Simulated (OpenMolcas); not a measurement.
**doublet [SiH4]+: a chain of runs**

Aim: a single-point energy (ROHF/STO-3G), then the energy (FCI/STO-3G) of doublet [SiH4]+. 

The calculation is run with OpenMolcas 26.06.

1 further run of the same task is left out (set aside as unsound or not needed).

## 1. Starting point

[SiH4]+ has 5 atoms, charge +1, and is taken as a doublet. As SMILES of the parent species, `[SiH4]`. Geometry: relaxed at PBE0-D4/def2-TZVP. That shape belongs to the parent species and isn't relaxed for this state.

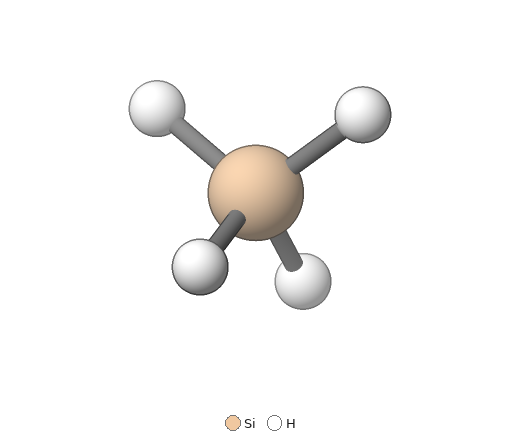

Viewed from a chosen angle; silicon light orange, hydrogen white.

## 2. The energy at ROHF/STO-3G (run 1)

Input file step1.input:

```
>>> EXPORT MOLCAS_PRINT=2
&gateway
baslib=$CurrDir
coord
5
angstrom
Si       0.000000       0.000000      -0.000100
H        0.967600      -0.688400       0.890900
H       -1.331000       0.044900       0.656000
H       -0.105100      -0.740300      -1.282600
H        0.468500       1.383800      -0.264200
basis=STO-3G
group=NoSym
&seward
&scf
uhf
charge=1
spin=2
prorbitals=1 1
&rasscf
fileorb=$Project.UnaOrb
spin=2
nactel=1 0 0
inactive=8
ras2=1
outorbitals=Canonical
orblisting=Nothing
```

The basis set STO-3G is read from a file made from the Basis Set Exchange's data (not shown).

Launch:

```sh
$ export MOLCAS_MEM=1860
$ pymolcas step1.input > step1.log
```

The log of the run:

```text
--- Start Module: gateway ---

                                              &GATEWAY

                       available to each process: 1.9 GB of memory, 1 thread

 Basis Set     1 Label: SI.STO-3G
 Basis set is read from library:.
 basistype.tbl is not found

 Basis Set     2 Label: H.STO-3G
 Basis set is read from library:.
 basistype.tbl is not found

++    Symmetry information:
      ---------------------

                    Character Table for C1

                             E
                    a        1  x, y, xy, Rz, z, xz, Ry, yz, Rx, I
--

++    Basis set information:
      ----------------------

      Basis set label: SI.STO-3G.........

      Electronic valence basis set:
      ------------------
      Associated Effective Charge  14.000000 au
      Associated Actual Charge     14.000000 au
      Nuclear Model: Point charge

      Shell  nPrim  nBasis  Cartesian Spherical Contaminant
         s       9       3        X
         p       6       2        X

      Basis set label: H.STO-3G.........

      Electronic valence basis set:
      ------------------
      Associated Effective Charge   1.000000 au
      Associated Actual Charge      1.000000 au
      Nuclear Model: Point charge

      Shell  nPrim  nBasis  Cartesian Spherical Contaminant
         s       3       1        X
--

++    Molecular structure info:
      -------------------------

                    ************************************************
                    **** Cartesian Coordinates / bohr, angstrom ****
                    ************************************************

     Center  Label                x              y              z                     x              y              z
        1      SI1              0.000000       0.000000      -0.000189              0.000000       0.000000      -0.000100
        2      H2               1.828499      -1.300887       1.683557              0.967600      -0.688400       0.890900
        3      H3              -2.515225       0.084849       1.239660             -1.331000       0.044900       0.656000
        4      H4              -0.198610      -1.398964      -2.423763             -0.105100      -0.740300      -1.282600
        5      H5               0.885337       2.615003      -0.499266              0.468500       1.383800      -0.264200

                    ***************************************
                    *    InterNuclear Distances / bohr    *
                    ***************************************

               1 SI1           2 H2            3 H3            4 H4            5 H5
    1 SI1      0.000000
    2 H2       2.805480        0.000000
    3 H3       2.805492        4.580966        0.000000
    4 H4       2.805398        4.581361        4.581384        0.000000
    5 H5       2.805555        4.581317        4.581415        4.581546        0.000000

                    *******************************************
                    *    InterNuclear Distances / angstrom    *
                    *******************************************

               1 SI1           2 H2            3 H3            4 H4            5 H5
    1 SI1      0.000000
    2 H2       1.484596        0.000000
    3 H3       1.484602        2.424143        0.000000
    4 H4       1.484553        2.424352        2.424364        0.000000
    5 H5       1.484636        2.424329        2.424381        2.424450        0.000000

                    **************************************
                    *    Valence Bond Angles / degree    *
                    **************************************
                          Atom centers                 Phi
                      2 H2       1 SI1      3 H3       109.46
                      2 H2       1 SI1      4 H4       109.47
                      2 H2       1 SI1      5 H5       109.47
                      3 H3       1 SI1      4 H4       109.48
                      3 H3       1 SI1      5 H5       109.47
                      4 H4       1 SI1      5 H5       109.48
--

            Nuclear Potential Energy             21.27058826 au

--- Stop Module: gateway /rc=_RC_ALL_IS_WELL_ ---

--- Start Module: seward ---

                                              &SEWARD

                       available to each process: 1.9 GB of memory, 1 thread

               SEWARD will generate:
                  Multipole Moment integrals up to order  2
                  Kinetic Energy integrals
                  Nuclear Attraction integrals (point charge)
                  One-Electron Hamiltonian integrals
                  Velocity integrals
                  Orbital angular momentum around (  0.0000  -0.0000  -0.0002 )
                  Velocity quadrupole around (  0.0000  -0.0000  -0.0002 )
                  Two-Electron Repulsion integrals

                   Integrals are discarded if absolute value <: 1.00E-14
                   Integral cutoff threshold is set to       <: 1.00E-16

            Nuclear Potential Energy             21.27058826 au

      Basis set specifications :
      Symmetry species         a
      Basis functions           13

--- Stop Module: seward /rc=_RC_ALL_IS_WELL_ ---

--- Start Module: scf ---

                                                &SCF

                       available to each process: 1.9 GB of memory, 1 thread

++    Input section:
      --------------

      Header of the integral files:

[... 10 lines left out ...]
      Nuclear repulsion energy =   21.27058826
[... 41 lines left out ...]
++ Convergence information
                               UHF SCF        iterations: Energy and convergence statistics
[... 49 lines left out ...]
       Convergence after  45 Iterations
[... 3 lines left out ...]
 *                                             SCF/KS-DFT Program, Final results                                             *
 *                                                       Final Results                                                       *
[... 69 lines left out ...]
      Title: Natural orbitals
[... 18 lines left out ...]
      Dipole Moment (debye):
[... 37 lines left out ...]
      Nuclear repulsion energy =   21.27058826
[... 15 lines left out ...]
++    Orbital specifications:
      -----------------------

      Symmetry species                           1
                                                 a
      Frozen orbitals                            0
      Inactive orbitals                          8
      Active orbitals                            1
      RAS1 orbitals                              0
      RAS2 orbitals                              1
      RAS3 orbitals                              0
      Secondary orbitals                         4
      Deleted orbitals                           0
      Number of basis functions                 13
--

++    CI expansion specifications:
      ----------------------------

      Number of CSFs                             1
      Number of determinants                     1
      Number of root(s) required                 1
      Root chosen for geometry opt.              1
      CI root used                               1

      highest root included in the CI            1
      max. size of the explicit Hamiltonian      1
--

++    Optimization specifications:
      ----------------------------

      RASSCF algorithm: Conventional
      Maximum number of macro iterations       200
      Maximum number of SX iterations          100
      Threshold for RASSCF energy            1.000E-08
      Threshold for max MO rotation          1.000E-01
      Threshold for max BLB element          1.000E-04
      Level shift parameter                  5.000E-01
      Make Quasi-Newton update
--

      The MO-coefficients are taken from the file:
      step1.UnaOrb
      Title:UHF natural orbitals

      Total molecular charge    1.00

      ************************************************************************************************************************
      *                                            Wave function control section                                             *
      ************************************************************************************************************************

                                         RASSCF iterations: Energy and convergence statistics
                                         ----------------------------------------------------

          iter iter root      energy       change     param      element    value   shift minimum  type update hh:mm:ss
 Nr of preliminary CI iterations:   1
        1   1    5    1  -287.51385753    0.00E+00   1.14E-02    8   9 1  8.84E-03*  0.41   0.00    SX    NO    0:00:00
        2   1    5    1  -287.51402071   -1.63E-04*  6.52E-03    8   9 1  5.03E-03*  0.41   0.00    SX    NO    0:00:00
        3   1    5    1  -287.51408111   -6.04E-05* -4.03E-03    8   9 1  3.09E-03*  0.41   0.00    SX    NO    0:00:00
[... 9 lines of this table left out ...]
       13   1    3    1  -287.51413207   -1.11E-09   9.84E-06    6  10 1 -3.91E-06   0.41   1.09    QN   YES    0:00:00
      Convergence after 13 iterations
       14   1    3    1  -287.51413207   -2.21E-11   9.84E-06    6  10 1 -1.51E-06   0.41   1.09    QN   YES    0:00:00

      ************************************************************************************************************************
                                                      Wave function printout:
                       occupation of active orbitals, and spin coupling of open shells (u,d: Spin up or down)
      ************************************************************************************************************************

      Note: transformation to natural orbitals
      has been made, which may change the order of the CSFs.

      printout of CI-coefficients larger than  0.05 for root  1
      energy=    -287.514132
      conf/sym  1     Coeff  Weight
             1  u   1.00000 1.00000

      Natural orbitals and occupation numbers for root  1
      sym 1:   1.000000

      ************************************************************************************************************************
      *                                                    Final results                                                     *
      ************************************************************************************************************************

++    Final optimization conditions:
      ------------------------------

      Average CI energy                            -287.51413207
      RASSCF energy for state  1                   -287.51413207
      Super-CI energy                                -0.00000000
      RASSCF energy change                           -0.00000000
      Max change in MO coefficients               5.147E-06
      Max non-diagonal density matrix element     9.844E-06
      Maximum BLB matrix element                 -1.511E-06
      (orbital pair   6,  10 in symmetry   1)
      Norm of electronic gradient            1.660E-06
--

      Final state energy(ies):
      ------------------------

::    RASSCF root number  1 Total energy:   -287.51413207
      Von Neumann Entropy (Root   1) =  0.50000

      Mulliken population analysis for root number:  1
      -----------------------------------------------

++    Molecular charges:
      ------------------

      Mulliken charges per centre
      ---------------------------

                SI1     H2      H3      H4      H5
      Total   13.2389  0.7699  0.9971  0.9971  0.9971

      N-E      0.7611  0.2301  0.0029  0.0029  0.0029

      Total electronic charge=   17.000000

      Total            charge=    1.000000
--

      Expectation values of various properties for root number:  1
      -----------------------------------------------------------

++    Molecular properties:
      ---------------------

      Charge (e):
                      =    1.0000
      Dipole Moment (debye):
      Origin of the operator (angstrom)=    0.0000   -0.0000   -0.0001
                   X=  1.4061E+00               Y= -1.0003E+00               Z=  1.2947E+00           Total=  2.1573E+00
      Center of Charge (angstrom)
                     X=    0.29274012               Y=   -0.20824833               Z=    0.26946569
      Quadrupole Moment (debye*angstrom):
      Origin of the operator (angstrom)=    0.0000   -0.0000   -0.0001
                  XX= -1.0369E+01              XY= -1.2366E+00              XZ=  1.6001E+00              YY= -1.1227E+01
                  YZ= -1.1386E+00              ZZ= -1.0634E+01
      In traceless form (debye*angstrom)
                  XX=  5.6195E-01              XY= -1.8550E+00              XZ=  2.4002E+00              YY= -7.2577E-01
                  YZ= -1.7078E+00              ZZ=  1.6382E-01
--

      Mulliken spin population analysis for root number:  1
      ---------------------------------------------------

++    Molecular charges:
      ------------------

      Mulliken spin population per centre
      ---------------------------

                SI1     H2      H3      H4      H5
      Total    0.2299  0.6883  0.0273  0.0272  0.0272

      Total electronic spin=    1.000000
--

      Canonical orbitals are written to the RASORB file
      Natural orbitals for root   1 are written to the RASORB.1 file
      Spin density orbitals for root   1 are written to the SPDORB.1 file

--- Stop Module: rasscf /rc=_RC_ALL_IS_WELL_ ---

.##################.
.# Happy landing! #.
.##################.

    Timing: Wall=2.37 User=1.98 System=0.38
```

Wall time 2.5 s (1 thread of Arm Neoverse V2, shared host); peak memory 0.37 GiB.

[end of part 1 of 2]
